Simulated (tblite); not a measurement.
C$_{4}$H$_{5}$F$_{3}$O$_{2}$: geometry relaxation

- system: C$_{4}$H$_{5}$F$_{3}$O$_{2}$, SMILES CCOC(=O)C(F)(F)F
- method: GFN2-xTB geometry optimisation, gas phase (tblite 0.8.0)

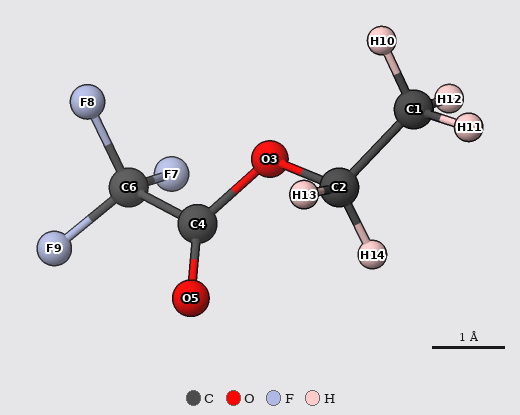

**Figure 1.** The structure as given in the input (ball-and-stick view, seen at a tilt; atoms are numbered from 1 in the order of the input).

### Key numbers

```json
{"quantity": "outcome", "value": "converged"}
{"quantity": "total energy", "value": "−910.1172 eV"}
{"quantity": "hardware", "value": "1 CPU thread, shared host"}
{"quantity": "peak memory", "value": "0.18 GiB"}
```

### The input
```
{"job": {"xc": "GFN2-xTB", "basis": "xTB", "kind": "relax"}, "charge": 0, "multiplicity": 1}
C     -2.287700    -0.338000     0.348900
C     -1.148600     0.153500    -0.517800
O      0.085400    -0.094000     0.208400
C      1.209400     0.310100    -0.467800
O      1.201400     0.817000    -1.565900
C      2.447600     0.006100     0.376700
F      2.582200    -1.317800     0.661200
F      2.439900     0.657800     1.584800
F      3.617700     0.374100    -0.231100
H     -2.313400     0.189100     1.314800
H     -3.256000    -0.174700    -0.156200
H     -2.193700    -1.405300     0.573600
H     -1.257900     1.223000    -0.693400
H     -1.127100    -0.401400    -1.458500
```

The first line tells a small driver script what to run in tblite; the rest is the geometry in Å.

Run as:
```bash
OMP_NUM_THREADS=1 python <driver script> task.json out
```

### Log
```
step      E/eV     max force
  0    -909.91921    2.156
  1    -910.07844    1.342
  2    -910.08071    1.474
  3    -910.09723    0.280
  4    -910.10129    0.214
  5    -910.10729    0.271
  6    -910.10975    0.159
  7    -910.11123    0.069
  8    -910.11195    0.082
  9    -910.11248    0.068
 10    -910.11279    0.041
 11    -910.11302    0.036
 12    -910.11302    0.036
 13    -910.11312    0.034
 14    -910.11338    0.057
 15    -910.11349    0.035
 16    -910.11371    0.087
 17    -910.11418    0.140
 18    -910.11458    0.121
 19    -910.11495    0.071
 20    -910.11523    0.080
 21    -910.11551    0.112
 22    -910.11579    0.103
 23    -910.11604    0.058
 24    -910.11629    0.059
 25    -910.11651    0.087
 26    -910.11667    0.068
 27    -910.11676    0.027
 28    -910.11684    0.027
 29    -910.11694    0.054
 30    -910.11704    0.060
 31    -910.11711    0.035
 32    -910.11714    0.011
 33    -910.11716    0.017
 34    -910.11717    0.013
 35    -910.11717    0.005
 36    -910.11717    0.003
```

### Trajectory as extended XYZ (Å, eV, eV/Å), 8 of the 12 frames kept, from step=0 to step=36
```
14
Properties=species:S:1:pos:R:3:forces:R:3 step=0 energy=-909.91921
C    -2.2877   -0.3380    0.3489   -0.6670  -0.1230   0.4740
C    -1.1486    0.1535   -0.5178   -0.0190  -0.3830   0.6270
O     0.0854   -0.0940    0.2084    1.3950   0.8140  -1.4280
C     1.2094    0.3101   -0.4678   -1.9930  -0.0030  -0.4110
O     1.2014    0.8170   -1.5659    0.2790  -0.6240   1.4380
C     2.4476    0.0061    0.3767    1.7050  -0.1170   0.9320
F     2.5822   -1.3178    0.6612   -0.2910   0.9420  -0.2620
F     2.4399    0.6578    1.5848   -0.1830  -0.5430  -1.1280
F     3.6177    0.3741   -0.2311   -1.2240  -0.2650   0.4140
H    -2.3134    0.1891    1.3148    0.0750  -0.1010  -0.4190
H    -3.2560   -0.1747   -0.1562    0.5390  -0.0460   0.1750
H    -2.1937   -1.4053    0.5736    0.0560   0.2260  -0.1650
H    -1.2579    1.2230   -0.6934    0.1860   0.0800  -0.1720
H    -1.1271   -0.4014   -1.4585    0.1420   0.1430  -0.0760
14
Properties=species:S:1:pos:R:3:forces:R:3 step=6 energy=-910.10975
C    -2.2930   -0.3469    0.3694    0.0310   0.0150  -0.0110
C    -1.1538    0.1441   -0.4983    0.0950   0.0200  -0.0220
O     0.1015   -0.0765    0.1805    0.0880  -0.0010   0.0130
C     1.1810    0.3045   -0.4636   -0.0730  -0.0540   0.1100
O     1.2367    0.8106   -1.5430    0.0290   0.0680  -0.1410
C     2.4548    0.0038    0.3878    0.0330  -0.0280   0.0660
F     2.5657   -1.3022    0.6560   -0.0510  -0.0370   0.0030
F     2.4251    0.6476    1.5600   -0.0690   0.0160   0.0330
F     3.5704    0.3753   -0.2362   -0.0910   0.0150  -0.0670
H    -2.3110    0.1939    1.3104    0.0190  -0.0280   0.0390
H    -3.2295   -0.1746   -0.1525   -0.0140  -0.0040  -0.0030
H    -2.1905   -1.4093    0.5677    0.0230  -0.0050   0.0370
H    -1.2406    1.2132   -0.7063   -0.0130   0.0800   0.0000
H    -1.1175   -0.3840   -1.4540   -0.0060  -0.0570  -0.0560
14
Properties=species:S:1:pos:R:3:forces:R:3 step=9 energy=-910.11248
C    -2.2885   -0.3468    0.3705    0.0160   0.0100  -0.0130
C    -1.1485    0.1455   -0.4993   -0.0240   0.0100  -0.0240
O     0.1046   -0.0760    0.1807   -0.0270   0.0090  -0.0310
C     1.1804    0.3044   -0.4634    0.0400   0.0260  -0.0490
O     1.2446    0.8121   -1.5443   -0.0320  -0.0240   0.0470
C     2.4504    0.0017    0.3911   -0.0310   0.0060  -0.0110
F     2.5587   -1.3054    0.6568   -0.0100   0.0100   0.0190
F     2.4164    0.6482    1.5622   -0.0140  -0.0230   0.0070
F     3.5569    0.3777   -0.2445   -0.0050  -0.0100   0.0110
H    -2.3084    0.1921    1.3141    0.0310  -0.0320  -0.0090
H    -3.2259   -0.1750   -0.1519    0.0140  -0.0070   0.0160
H    -2.1873   -1.4104    0.5705    0.0320   0.0380   0.0120
H    -1.2381    1.2167   -0.7081    0.0040  -0.0010   0.0130
H    -1.1160   -0.3854   -1.4565    0.0070  -0.0120   0.0110
14
Properties=species:S:1:pos:R:3:forces:R:3 step=16 energy=-910.11371
C    -2.2852   -0.3460    0.3704    0.0170   0.0050  -0.0050
C    -1.1500    0.1472   -0.5027    0.0090   0.0090  -0.0180
O     0.1020   -0.0748    0.1772    0.0100   0.0010  -0.0010
C     1.1788    0.3051   -0.4654    0.0200   0.0380  -0.0760
O     1.2422    0.8131   -1.5465   -0.0130  -0.0330   0.0680
C     2.4460    0.0013    0.3911    0.0040  -0.0080   0.0120
F     2.5536   -1.3051    0.6597   -0.0210  -0.0100  -0.0030
F     2.4108    0.6452    1.5634   -0.0240   0.0080   0.0080
F     3.5555    0.3755   -0.2405   -0.0090  -0.0040   0.0040
H    -2.2993    0.1902    1.3148    0.0140  -0.0030   0.0040
H    -3.2247   -0.1766   -0.1480   -0.0030  -0.0110   0.0210
H    -2.1770   -1.4078    0.5716    0.0140   0.0010   0.0040
H    -1.2378    1.2184   -0.7094   -0.0090   0.0080  -0.0070
H    -1.1157   -0.3861   -1.4579   -0.0090  -0.0010  -0.0100
14
Properties=species:S:1:pos:R:3:forces:R:3 step=19 energy=-910.11495
C    -2.2776   -0.3460    0.3725    0.0330   0.0080  -0.0120
C    -1.1512    0.1511   -0.5102    0.0030   0.0030  -0.0100
O     0.1000   -0.0724    0.1713   -0.0090   0.0070  -0.0140
C     1.1773    0.3069   -0.4706   -0.0030   0.0170  -0.0300
O     1.2353    0.8151   -1.5511    0.0610  -0.0130   0.0340
C     2.4400   -0.0007    0.3935   -0.0120   0.0020  -0.0090
F     2.5395   -1.3083    0.6622   -0.0200   0.0150  -0.0040
F     2.3957    0.6437    1.5658   -0.0210  -0.0070  -0.0060
F     3.5569    0.3694   -0.2267   -0.0110  -0.0030  -0.0050
H    -2.2780    0.1917    1.3168   -0.0130  -0.0230  -0.0090
H    -3.2253   -0.1826   -0.1341    0.0250  -0.0200   0.0370
H    -2.1533   -1.4071    0.5712   -0.0270   0.0180   0.0140
H    -1.2408    1.2227   -0.7175    0.0000  -0.0180   0.0010
H    -1.1194   -0.3840   -1.4652   -0.0040   0.0130   0.0110
14
Properties=species:S:1:pos:R:3:forces:R:3 step=26 energy=-910.11667
C    -2.2638   -0.3476    0.3782    0.0000   0.0020  -0.0060
C    -1.1532    0.1558   -0.5209   -0.0100   0.0000  -0.0040
O     0.0993   -0.0647    0.1550    0.0020   0.0060  -0.0160
C     1.1799    0.3122   -0.4809    0.0100   0.0280  -0.0610
O     1.2554    0.8205   -1.5602   -0.0090  -0.0150   0.0310
C     2.4273   -0.0026    0.3963    0.0140  -0.0060   0.0060
F     2.5125   -1.3110    0.6644    0.0050  -0.0020   0.0060
F     2.3680    0.6405    1.5684    0.0100   0.0000   0.0080
F     3.5533    0.3610   -0.2102    0.0160  -0.0020   0.0160
H    -2.2536    0.1894    1.3225   -0.0020  -0.0040  -0.0020
H    -3.2224   -0.1951   -0.1081   -0.0020   0.0060  -0.0050
H    -2.1314   -1.4072    0.5781    0.0000   0.0020   0.0040
H    -1.2462    1.2270   -0.7285   -0.0190  -0.0140   0.0100
H    -1.1259   -0.3787   -1.4763   -0.0150   0.0010   0.0140
14
Properties=species:S:1:pos:R:3:forces:R:3 step=29 energy=-910.11694
C    -2.2632   -0.3485    0.3796    0.0090   0.0030  -0.0040
C    -1.1551    0.1561   -0.5222    0.0120  -0.0010   0.0020
O     0.1002   -0.0623    0.1497    0.0040  -0.0020   0.0030
C     1.1816    0.3144   -0.4857   -0.0020  -0.0220   0.0490
O     1.2592    0.8222   -1.5637    0.0050   0.0200  -0.0450
C     2.4268   -0.0033    0.3973    0.0000   0.0090  -0.0070
F     2.5091   -1.3119    0.6657    0.0020   0.0060  -0.0010
F     2.3654    0.6397    1.5697    0.0010  -0.0050  -0.0050
F     3.5554    0.3593   -0.2050    0.0180  -0.0070   0.0110
H    -2.2501    0.1891    1.3238   -0.0090  -0.0070  -0.0090
H    -3.2227   -0.1958   -0.1057    0.0100  -0.0030   0.0090
H    -2.1281   -1.4078    0.5800   -0.0100   0.0110  -0.0010
H    -1.2501    1.2266   -0.7288   -0.0220   0.0070   0.0030
H    -1.1291   -0.3782   -1.4769   -0.0180  -0.0090  -0.0060
14
Properties=species:S:1:pos:R:3:forces:R:3 step=36 energy=-910.11717
C    -2.2611   -0.3490    0.3809    0.0000   0.0000  -0.0010
C    -1.1559    0.1565   -0.5238    0.0000   0.0000   0.0020
O     0.1015   -0.0604    0.1452    0.0000   0.0010   0.0000
C     1.1839    0.3161   -0.4887    0.0000   0.0000   0.0000
O     1.2639    0.8239   -1.5671    0.0000   0.0010  -0.0020
C     2.4272   -0.0030    0.3974    0.0000  -0.0010   0.0010
F     2.5056   -1.3118    0.6658    0.0000  -0.0020  -0.0020
F     2.3620    0.6391    1.5700   -0.0010   0.0020  -0.0010
F     3.5603    0.3565   -0.1983    0.0000   0.0000   0.0010
H    -2.2482    0.1886    1.3248   -0.0010  -0.0020  -0.0010
H    -3.2215   -0.1971   -0.1022    0.0000   0.0000   0.0000
H    -2.1267   -1.4081    0.5815   -0.0010   0.0020   0.0000
H    -1.2568    1.2270   -0.7291    0.0010  -0.0020  -0.0010
H    -1.1350   -0.3787   -1.4785    0.0000   0.0010   0.0020
```

Timing: the GFN2-xTB geometry optimisation behind this (14 atoms in its input) took 0.17 s of wall time on one thread of Arm Neoverse V2. The machine was shared with other jobs, which can slow a run.
